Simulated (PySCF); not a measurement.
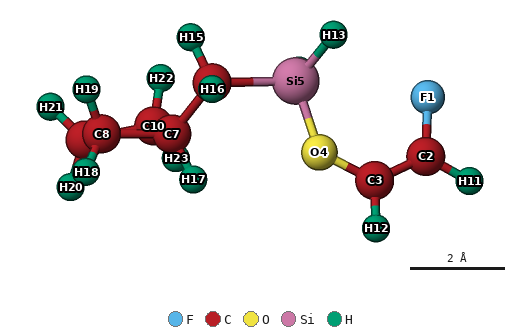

*The structure (ball-and-stick view, seen at a tilt; atoms are numbered from 1 in the order of the input).*

C7H13FOSi: NMR shielding calculation

- system: C7H13FOSi
- method: GIAO PBE0/pcSseg-1 NMR shielding, non-relativistic, gas phase (PySCF 2.14.0)

The geometry comes from this level: GFN2-xTB. It belongs to a series of runs on one base structure; here: H on C replaced by cBu. Figures and captions count atoms from 1; the log counts them from 0 in places.

**What the program printed**
```
coarse grid: 19464 points
cycle   1  E = -738.2183402010  dE =  1.355e+00  |g| = 7.696e-01  |ddm| = 4.269e+00
cycle   2  E = -738.0767771628  dE =  1.416e-01  |g| = 1.159e+00  |ddm| = 1.479e+00
cycle   3  E = -738.3284728009  dE = -2.517e-01  |g| = 1.580e-01  |ddm| = 1.032e+00
cycle   4  E = -738.3330964997  dE = -4.624e-03  |g| = 6.623e-02  |ddm| = 1.794e-01
cycle   5  E = -738.3339953776  dE = -8.989e-04  |g| = 1.649e-02  |ddm| = 6.141e-02
cycle   6  E = -738.3340470020  dE = -5.162e-05  |g| = 5.863e-03  |ddm| = 1.633e-02
cycle   7  E = -738.3340544384  dE = -7.436e-06  |g| = 9.465e-04  |ddm| = 5.057e-03
final grid: 183032 points
cycle   8  E = -738.4129576608  dE = -5.109e-05  |g| = 1.268e-02  |ddm| = 3.582e-02
cycle   9  E = -738.4129236199  dE =  3.404e-05  |g| = 1.829e-02  |ddm| = 2.355e-02
cycle  10  E = -738.4129923721  dE = -6.875e-05  |g| = 1.872e-03  |ddm| = 1.426e-02
cycle  11  E = -738.4129931228  dE = -7.506e-07  |g| = 4.420e-04  |ddm| = 1.944e-03
cycle  12  E = -738.4129931616  dE = -3.879e-08  |g| = 1.615e-04  |ddm| = 4.932e-04
cycle  13  E = -738.4129931664  dE = -4.853e-09  |g| = 4.355e-05  |ddm| = 1.480e-04
cycle  14  E = -738.4129931668  dE = -3.479e-10  |g| = 1.143e-05  |ddm| = 4.473e-05
```

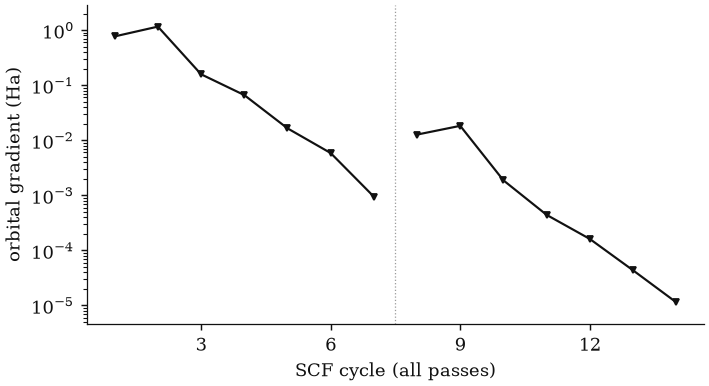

*Convergence of the self-consistent field: orbital gradient against the SCF cycle. The dotted line marks the change from a coarse to the final integration grid.*

The first 7 cycles use a coarse grid, the final grid takes over at cycle 8, and the field converges after 14 cycles in all.

```
converged SCF energy = -738.4129931668

GIAO shielding tensors (ppm)
atom      isotropic    diamagn.    paramagn.     s11        s22        s33       span
  0 F      358.074     477.257    -119.184    282.284    342.170    449.767    167.483
  1 C       43.087     246.630    -203.543    -37.886     83.315     83.833    121.719
  2 C       52.402     244.118    -191.716    -36.826     84.008    110.022    146.849
  3 O      256.414     401.964    -145.550    162.959    244.952    361.332    198.373
  4 Si     366.038     882.068    -516.030    312.898    363.541    421.675    108.778
  5 C      158.016     253.589     -95.573    140.720    157.427    175.900     35.180
  6 C      157.404     244.291     -86.887    141.444    161.259    169.509     28.066
  7 C      154.570     251.743     -97.173    136.928    145.602    181.182     44.254
  8 C      170.684     254.602     -83.918    160.448    169.080    182.525     22.077
  9 C      157.952     248.129     -90.176    143.316    150.752    179.790     36.474
 10 H       25.143      25.905      -0.761     22.856     25.243     27.332      4.476
 11 H       25.846      28.481      -2.635     22.437     25.535     29.566      7.129
 12 H       26.567      30.445      -3.878     22.480     25.971     31.252      8.772
 13 H       26.538      32.330      -5.792     22.428     27.205     29.983      7.554
 14 H       31.481      33.574      -2.093     27.452     31.063     35.928      8.477
 15 H       30.394      32.648      -2.254     26.533     28.662     35.987      9.454
 16 H       29.037      33.805      -4.768     24.452     30.246     32.413      7.961
 17 H       29.375      30.643      -1.268     26.129     26.674     35.322      9.193
 18 H       30.033      31.705      -1.671     26.958     29.059     34.084      7.126
 19 H       29.756      30.399      -0.643     26.697     26.980     35.591      8.894
 20 H       29.875      29.509       0.366     26.043     26.774     36.809     10.766
 21 H       30.153      32.804      -2.651     26.762     30.027     33.670      6.908
 22 H       29.460      32.229      -2.769     25.601     28.000     34.778      9.177
```

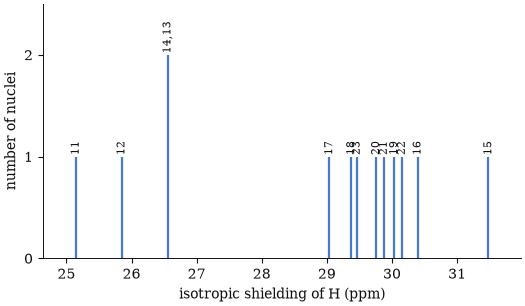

*Isotropic shieldings of the hydrogen nuclei in this fixed geometry, labelled by atom number; shielding grows to the right, so chemical shift grows to the left.*

The least shielded is H11 (25.1 ppm), the most shielded H15 (31.5 ppm).

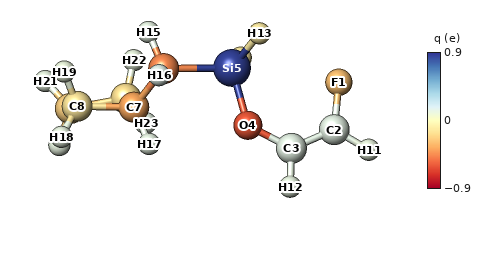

*Mulliken charges, as the colour of each atom (ball-and-stick view, seen at a tilt; atoms are numbered from 1 in the order of the input).*

By element: F −0.29, C −0.45 to +0.13, O −0.60, Si +0.86 and H −0.10 to +0.15 e.

The run was set up as follows.

**Input file**
```
{"job": {"kind": "nmr", "xc": "PBE0", "basis": "pcSseg-1"}, "charge": 0, "multiplicity": 1}
F      4.212357     0.946413     0.170121
C      4.149907     0.082212    -0.866368
C      3.075161    -0.651017    -1.112595
O      1.932635    -0.669261    -0.427747
Si     1.463382     0.153601     0.917248
C     -0.280651    -0.540883     1.184516
C     -1.212350    -0.346734    -0.000118
C     -2.685577    -0.756017     0.199444
C     -3.125638     0.592588    -0.387992
C     -1.674679     1.090001    -0.301713
H      5.054179     0.062469    -1.449505
H      3.086731    -1.326805    -1.959000
H      2.343678    -0.170351     2.039832
H      1.458078     1.591622     0.653606
H     -0.712423    -0.060188     2.063005
H     -0.226428    -1.607767     1.411347
H     -0.781242    -0.823919    -0.882006
H     -3.015151    -1.643055    -0.338227
H     -2.947447    -0.864696     1.250620
H     -3.484784     0.509750    -1.411841
H     -3.855804     1.151422     0.194327
H     -1.509417     1.761568     0.538882
H     -1.269269     1.546031    -1.202819
```

The first line tells a small driver script what to run in PySCF; the rest is the geometry in Å.

Launched with:
```bash
OMP_NUM_THREADS=1 python <driver script> task.json out
```

**Summary**

| quantity | value |
| --- | --- |
| outcome | converged |
| total energy | −738.412993 hartree |
| HOMO | −6.80 eV |
| LUMO | 0.78 eV |
| dipole moment | 1.02 D |
| isotropic shielding, F | 358.1 ppm |
| isotropic shielding, C | 43.1 to 170.7 ppm |
| isotropic shielding, O | 256.4 ppm |
| isotropic shielding, Si | 366.0 ppm |
| isotropic shielding, H | 25.1 to 31.5 ppm |
| hardware | 1 CPU thread, shared host |
| wall time | 94 s |
| peak memory | 1.1 GiB |

Hardware used: one thread of Arm Neoverse N1. The machine was shared with other jobs.
